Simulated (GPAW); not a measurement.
**Run report: GeNH3F, property calculation**

System: GeNH3F, multiplicity 2, SMILES [NH2][GeH][F].
Method: PBE/real-space grid, UKS, scalar-relativistic datasets (GPAW 26.7.0).

The geometry comes from this level: GFN2-xTB.

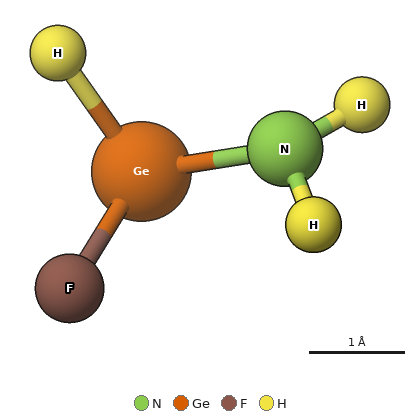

The input geometry (ball-and-stick view, seen at a tilt). Sticks mark near contacts. Bond lengths as drawn: F–Ge 1.81 Å, Ge–H 1.62 Å, Ge–N 1.85 Å and H–N 1.01 Å.

## Input (run.py)
```python
import numpy as np
from ase.io.zmatrix import parse_zmatrix
from ase.units import Debye
from gpaw import GPAW

zmat = """
N
Ge 1 r2
F 2 r3 1 a3
H 1 r4 2 a4 3 d4
H 1 r5 4 a5 2 d5
H 2 r6 3 a6 5 d6
"""
values = dict(r2=1.849879, r3=1.805659, a3=95.44726, r4=1.009095, a4=120.37825, d4=164.70555, r5=1.010854, a5=109.04378, d5=137.85342, r6=1.616445, a6=95.73779, d6=-110.64974)
mol = parse_zmatrix(zmat, defs=values)
mol.center(vacuum=4.5)
mol.set_initial_magnetic_moments([0.333333, 0.333333, 0.333333, 0.0, 0.0, 0.0])

gpaw_calc = GPAW(mode='fd',
                 symmetry='off',
                 xc='PBE',
                 occupations={'name': 'fermi-dirac', 'width': 0.0, 'fixmagmom': True},
                 h=0.18,
                 maxiter=150,
                 txt='-')
mol.calc = gpaw_calc

energy = mol.get_potential_energy()
print(f'Energy                  {energy:.5f} eV')
forces = mol.get_forces()
print('Forces (eV/Ang)')
for symbol, f in zip(mol.symbols, forces):
    print(f'{symbol:2} {f[0]:9.4f} {f[1]:9.4f} {f[2]:9.4f}')
dipole = mol.get_dipole_moment() / Debye
print(f'Dipole = {np.linalg.norm(dipole):.3f} D')
print('Moments:', mol.get_magnetic_moments().round(3))
```

Hardware: 1 thread of Intel Xeon @ 2.50GHz (Skylake/Cascade Lake), 64 GiB of memory available, shared host.

Run as:
```bash
python3 run.py
```

## The program's output
```
__  _  _
 | _ |_)|_||  |
 |__||  | ||/\| - 26.7.0

units:  Angstrom and eV
cores:  1
OpenMP: False

Versions:
  Python: 3.12.14
  ASE:    3.29.0
  Numpy:  2.5.5
  Scipy:  1.18.1
  Libxc:  7.0.0

        _gpaw.cpython-312-x86_64-linux-gnu.so

Input parameters:
  mode=FD(),
  h=0.18,
  maxiter=150,
  occupations=Occupations(name='fermi-dirac', width=0.0, fixmagmom=True),
  symmetry=Symmetry(point_group=False, time_reversal=False),
  xc=XC(name='PBE')

Diagonalizing LCAO Hamiltonian
Converting LCAO to fd mode
        .----------------------------.
       /|                            |
      / |                            |
     /  |                            |
    /   |                            |
   /    |                            |
  /     |                            |
 *      |                            |
 |      |                            |
 |      |                            |
 |      |             HF             |
 |      |                            |
 |      |      HHN   Ge              |
 |      |                            |
 |      .----------------------------.
 |     /                            /
 |    /                            /
 |   /                            /
 |  /                            /
 | /                            /
 |/                            /
 *----------------------------*

Atoms  # Å, Bohr magnetons
|   | symbol |        x |        y |        z |    initial magnetic moments |
|---|--------|----------|----------|----------|-----------------------------|
| 0 |      N | 5.010306 | 5.339720 | 4.948917 | ( 0.0000,  0.0000,  0.3333) |
| 1 |     Ge | 6.860185 | 5.339720 | 4.948917 | ( 0.0000,  0.0000,  0.3333) |
| 2 |      F | 7.031595 | 7.137224 | 4.948917 | ( 0.0000,  0.0000,  0.3333) |
| 3 |      H | 4.500000 | 4.500000 | 4.719283 | ( 0.0000,  0.0000,  0.0000) |
| 4 |      H | 4.565912 | 6.128905 | 4.500000 | ( 0.0000,  0.0000,  0.0000) |
| 5 |      H | 7.119413 | 5.152661 | 6.533437 | ( 0.0000,  0.0000,  0.0000) |

Unit cell  # Å
| periodic |         x |         y |         z |   lengths |    angles |
|----------|-----------|-----------|-----------|-----------|-----------|
|       no | 11.619413 |  0.000000 |  0.000000 | 11.619413 | 90.000000 |
|       no |  0.000000 | 11.637224 |  0.000000 | 11.637224 | 90.000000 |
|       no |  0.000000 |  0.000000 | 11.033437 | 11.033437 | 90.000000 |

Number of symmetries: 1
Symmetry operations  # r_c * U_cc + t_c -> r_c
|   | kind |            matrix            |
|---|------|------------------------------|
| 0 |  E   |  1, 0, 0,  0, 1, 0,  0, 0, 1 |

BZ-sampling:
  Number of BZ points: 1
  Number of IBZ points: 1

  Monkhorst-Pack size: [1, 1, 1]
  Monkhorst-Pack shift: [0, 0, 0]

K-points  # in reciprocal-cell coordinates
|   |                                coordinates |     weight |
|---|--------------------------------------------|------------|
| 0 | (  0.00000000,   0.00000000,   0.00000000) | 1.00000000 |

Uniform wave function grid shape: (np.int64(63), np.int64(63), np.int64(59))
Spin-components: 2 (collinear spins)
Bands:           15
Projectors:      24
Spin-degeneracy: 1
Datatype:        float64

  Storage: CPU
  Wave functions: 56_201_040 bytes (56_201_040 per core)

Parallelization:
  kpt:    1
  domain: 1
  band:   1

Density:
  Valence electrons: 19.0
  Components: 2
  Grid points: [64 64 60]
  Charge: 0.0  # |e|

Potential:
  Grid points: [64 64 60]

species:
  N:
    name:    Nitrogen
    Z:       7.0
    valence: 5
    core:    2
    charge:  0.0  # [|e|]
    file:    N.PBE.gz
    compensation charges:
      type: gauss
      rc: 0.18  # [Å]
      lmax: 2
    cutoffs:
      filter: 1.11  # [Å]
      core: 0.96  # [Å]
    projectors
    | kind |    occ | energy [eV] | rcut [Å] |
    |------|--------|-------------|----------|
    |   2s |  2.000 |     -18.583 |    0.603 |
    |   2p |  3.000 |      -7.089 |    0.529 |
    |    s |        |       8.629 |    0.603 |
    |    p |        |      20.123 |    0.529 |
    |    d |        |       0.000 |    0.577 |

    Using partial waves for N as LCAO basis

  Ge:
    name:    Germanium
    Z:       32.0
    valence: 4
    core:    28
    charge:  0.0  # [|e|]
    file:    Ge.PBE.gz
    compensation charges:
      type: gauss
      rc: 0.32  # [Å]
      lmax: 2
    cutoffs:
      filter: 1.77  # [Å]
      core: 3.42  # [Å]
    projectors
    | kind |    occ | energy [eV] | rcut [Å] |
    |------|--------|-------------|----------|
    |   4s |  2.000 |     -11.726 |    1.005 |
    |   4p |  2.000 |      -3.896 |    1.005 |
    |    s |        |      15.485 |    1.005 |
    |    p |        |      23.315 |    1.005 |
    |    d |        |       0.000 |    1.005 |

    Using partial waves for Ge as LCAO basis

  F:
    name:    Fluorine
    Z:       9.0
    valence: 7
    core:    2
    charge:  0.0  # [|e|]
    file:    F.PBE.gz
    compensation charges:
      type: gauss
      rc: 0.20  # [Å]
      lmax: 2
    cutoffs:
      filter: 1.14  # [Å]
      core: 0.74  # [Å]
    projectors
    | kind |    occ | energy [eV] | rcut [Å] |
    |------|--------|-------------|----------|
    |   2s |  2.000 |     -29.898 |    0.635 |
    |   2p |  5.000 |     -11.110 |    0.635 |
    |    s |        |      -2.687 |    0.635 |
    |    p |        |      16.102 |    0.635 |
    |    d |        |       0.000 |    0.635 |

    Using partial waves for F as LCAO basis

  H:
    name:    Hydrogen
    Z:       1.0
    valence: 1
    core:    0
    charge:  0.0  # [|e|]
    file:    H.PBE.gz
    compensation charges:
      type: gauss
      rc: 0.15  # [Å]
      lmax: 2
    cutoffs:
      filter: 0.85  # [Å]
      core: 0.53  # [Å]
    projectors
    | kind |    occ | energy [eV] | rcut [Å] |
    |------|--------|-------------|----------|
    |   1s |  1.000 |      -6.494 |    0.476 |
    |    s |        |      20.717 |    0.476 |
    |    p |        |       0.000 |    0.476 |

    Using partial waves for H as LCAO basis

Reference energy: -61330.910629  # eV

eigensolver:
  PPCG
  Converge bands: occupied
  niter=2

density mixing:
  MSR1-Mixer
  Pratt-step length: 0.05
  Maximum mixing coefficient: 0.75
  Old densities: 10
  SVD Regularization: 0.005
  Good broyden scale: 1.0
  Trust region scale: 1.0
  Backstep threshold: 4.0
  History deletion threshold: 6.0
  Fourier metric: weight=20.0, sigma=0.015

occupation numbers:
  Fixed magnetic moment: 1.000
  # Zero width

FastPoissonSolver using
    Stencil: 6*3+1=19 point O(h^6) finite-difference Laplacian
    FFT axes: []
    FST axes: [np.int64(2), np.int64(0), np.int64(1)]

xc functional:
  name: PBE with 2 nearest neighbor stencil
interpolation: tri-quintic # 5. degree polynomial

Initialization done in: 4.184 s

convergence criteria:
- Maximum [total energy] change in last 3 cyles: 0.0005 eV / valence electron
- Maximum integral of absolute [dens]ity change: 0.0001 electrons / valence electron
- Maximum integral of absolute [eigenst]ate change: 4e-08 eV^2 / valence electron
maximum number of iterations: 150

SCF iterations
|iter     |     time |      energy | eigst |  dens |  magmom |
|---------|----------|-------------|-------|-------|---------|
|iter:   1| 00:00:07 |  -30.436099 | +0.99 |       |  +0.9951|
|iter:   2| 00:00:11 |  -29.555074 | -0.15 | -0.56 |  +0.9954|
|iter:   3| 00:00:16 |  -27.242499 | +0.37 | -0.61 |  +0.9979|
|iter:   4| 00:00:20 |  -27.192142 | +0.04 | -1.03 |  +0.9987|
|iter:   5| 00:00:24 |  -27.152107 | -0.88 | -1.25 |  +0.9994|
|iter:   6| 00:00:28 |  -27.151497 | -1.29 | -1.61 |  +0.9999|
|iter:   7| 00:00:33 |  -27.152882c| -2.44 | -2.11 |  +1.0000|
|iter:   8| 00:00:37 |  -27.153395c| -2.87 | -2.45 |  +1.0000|
|iter:   9| 00:00:41 |  -27.153461c| -3.57 | -2.94 |  +1.0000|
|iter:  10| 00:00:46 |  -27.153473c| -4.33 | -3.36 |  +1.0000|
|iter:  11| 00:00:50 |  -27.153475c| -4.96 | -3.82 |  +1.0000|
|iter:  12| 00:00:54 |  -27.153476c| -5.75 | -4.32c|  +1.0000|
|iter:  13| 00:00:59 |  -27.153476c| -6.36 | -4.77c|  +1.0000|
|iter:  14| 00:01:03 |  -27.153476c| -7.09 | -5.16c|  +1.0000|
|iter:  15| 00:01:07 |  -27.153476c| -7.49c| -5.52c|  +1.0000|

Converged in 15 steps
SCF loop duration: 62.523 s (4.168 s/step)
Energy contributions relative to reference atoms: (reference = -61330.910629)

Energy contributions:
  Kinetic:          35.275230
  Coulomb:         -37.358751
  Zero:              0.672290
  External:          0.000000
  Xc:              -25.742245
  Entropy:           0.000000
  Spinorbit:         0.000000
  ----------------------------
  Free energy:     -27.153476
  Extrapolated:    -27.153476

dipole moment: (-0.308572, -0.530207, -0.195736)  # |e|*Ang

Total magnetic moment: (0.000000, 0.000000, 0.999999)

Local magnetic moments
|        x |        y |         z |
|----------|----------|-----------|
| 0.000000 | 0.000000 |  0.105420 |  # N    0
| 0.000000 | 0.000000 |  0.144888 |  # Ge   1
| 0.000000 | 0.000000 |  0.037920 |  # F    2
| 0.000000 | 0.000000 | -0.001233 |  # H    3
| 0.000000 | 0.000000 | -0.001733 |  # H    4
| 0.000000 | 0.000000 |  0.072917 |  # H    5

Fermi levels: -5.526, -4.472
Eigenvalues  # (at kpt = [0.000, 0.000, 0.000])
| band index |      eig [eV] | occ [0-1] |      eig [eV] | occ [0-1] |
|------------|---------------|-----------|---------------|-----------|
|          0 |       -27.817 |     1.000 |       -27.734 |     1.000 |
|          1 |       -21.649 |     1.000 |       -21.345 |     1.000 |
|          2 |       -13.784 |     1.000 |       -13.526 |     1.000 |
|          3 |       -12.478 |     1.000 |       -12.377 |     1.000 |
|          4 |       -10.116 |     1.000 |        -9.985 |     1.000 |
|          5 |        -9.519 |     1.000 |        -9.229 |     1.000 |
|          6 |        -8.878 |     1.000 |        -8.718 |     1.000 |
|          7 |        -8.212 |     1.000 |        -7.976 |     1.000 |
|          8 |        -7.573 |     1.000 |        -7.019 |     1.000 |
|          9 |        -5.526 |     1.000 |        -4.472 |     0.000 |
|         10 |        -1.207 |     0.000 |        -0.934 |     0.000 |
|         11 |        -0.772 |     0.000 |        -0.595 |     0.000 |
|         12 |         0.010 |     0.000 |         0.301 |     0.000 |
|         13 |         0.451 |     0.000 |         0.789 |     0.000 |
|         14 |         0.759 |     0.000 |         0.797 |     0.000 |

Gap: 1.492 eV
Transition (v -> c):
  (s=1, k=0, n=8, [0.00, 0.00, 0.00]) -> (s=0, k=0, n=9, [0.00, 0.00, 0.00])
No difference between direct/indirect transitions
vacuum-level: 0.000  # V
Energy                  -27.15348 eV

Forces  # eV/Ang
|        x |        y |        z |
|----------|----------|----------|
| -0.25149 | -0.18525 |  0.12292 |  # N    0
|  0.16199 |  0.61914 |  0.72921 |  # Ge   1
| -0.03894 |  0.06581 | -0.34851 |  # F    2
| -0.18173 | -0.45399 | -0.07693 |  # H    3
| -0.09887 |  0.39344 | -0.23882 |  # H    4
|  0.23744 | -0.30649 | -0.21650 |  # H    5

Force computation time: 0.124  # s
Forces (eV/Ang)
N    -0.2515   -0.1852    0.1229
Ge    0.1620    0.6191    0.7292
F    -0.0389    0.0658   -0.3485
H    -0.1817   -0.4540   -0.0769
H    -0.0989    0.3934   -0.2388
H     0.2374   -0.3065   -0.2165
Dipole = 3.093 D
Moments: [ 0.105  0.145  0.038 -0.001 -0.002  0.073]
```

## Key numbers

| quantity | value |
| --- | --- |
| outcome | converged |
| energy relative to the program's reference atoms | −27.1535 eV |
| largest force | 0.970 eV/Å |
| dipole moment | 3.09 D |
| wall time | 68 s |
| peak memory | 0.84 GiB |
